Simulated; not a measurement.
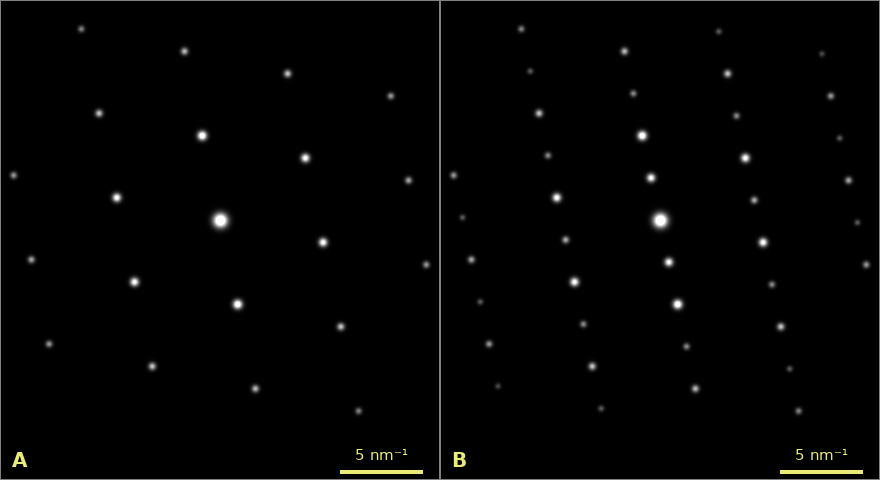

Two kinematic electron diffraction simulations (80 kV, B = 0.5 Å²) along [210] of ThGe, space group Pm-3m (No. 221), a = 3.78 Å. In one, Th and Ge are ordered as in the structure; in the other they share their sites at random (average scattering factor, positions unchanged, diffuse scattering left out). Structure: the input geometry of an electronic-structure calculation (not necessarily at equilibrium); the starting structure was generated, so it need not be a known form of this composition.

Which pattern belongs to the ordered crystal, and which reflections tell?

B is ordered. It has superlattice reflections such as 0 0 1, 1 -2 0, 0 0 3, 1 -2 -2 (d = 3.78 Å for the first), whose structure factor is proportional to f(Th) − f(Ge); they vanish when the two elements are mixed, because the mixed crystal has a smaller primitive cell, and only the fundamental reflections remain.

The PBEsol single point behind this (2 atoms in its input) took 1.2 s of wall time on 4 threads (processor not recorded). The program was a development build.
